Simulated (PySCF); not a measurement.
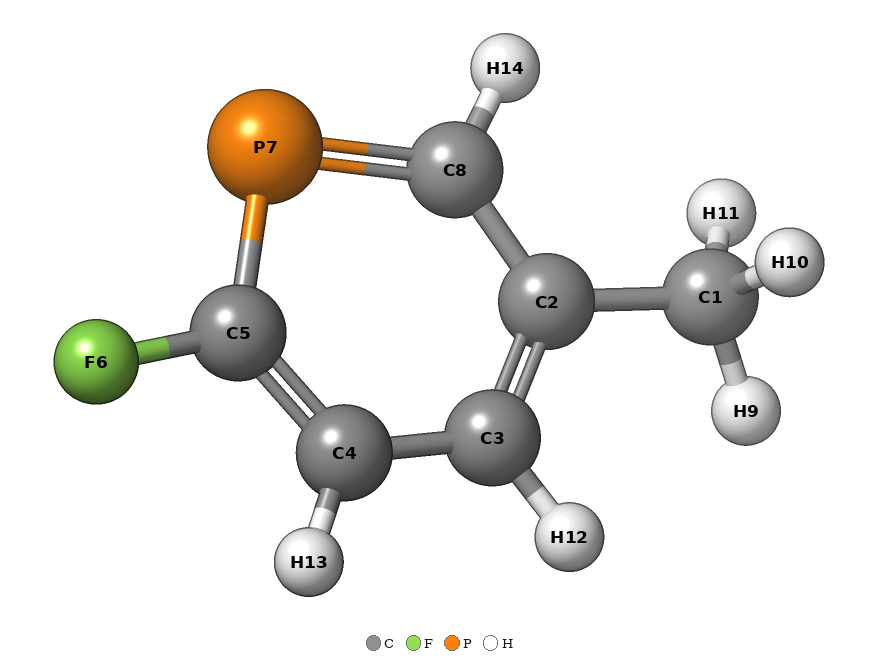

The computed structure is the end point of a GFN2-xTB optimisation. No frequency run is at hand to confirm it as a minimum. Properties computed with B3LYP/pcJ-1 indirect spin-spin coupling, non-relativistic, gas phase (PySCF 2.14.0). Isotopes: 13C, 19F, 1H, 31P.

Give the spin–spin coupling constants of these pairs, with the number of bonds between them: C5/P7, C5/F6, P7/C8, C4/F6, C4/P7, C3/F6, C3/P7, F6/H13.

| pair | bonds apart | J (Hz) |
| --- | --- | --- |
| C5, P7 | 1 | −58.3 |
| C5, F6 | 1 | −340.7 |
| P7, C8 | 1 | −61.5 |
| C4, F6 | 2 | 17.8 |
| C4, P7 | 2 | −11.7 |
| C3, F6 | 3 | 4.0 |
| C3, P7 | 3 | 15.5 |
| F6, H13 | 3 | 17.9 |

Density functionals are unreliable for couplings to fluorine, so those rows may be far off.

The geometry is semi-empirical. Around P such bond lengths and angles can be off by a tenth of an ångström or more and by several degrees, and values that hang on the shape move with them.

The B3LYP/pcJ-1 indirect spin-spin coupling run behind this (14 atoms in its input) took 49 s on one thread (processor not recorded).
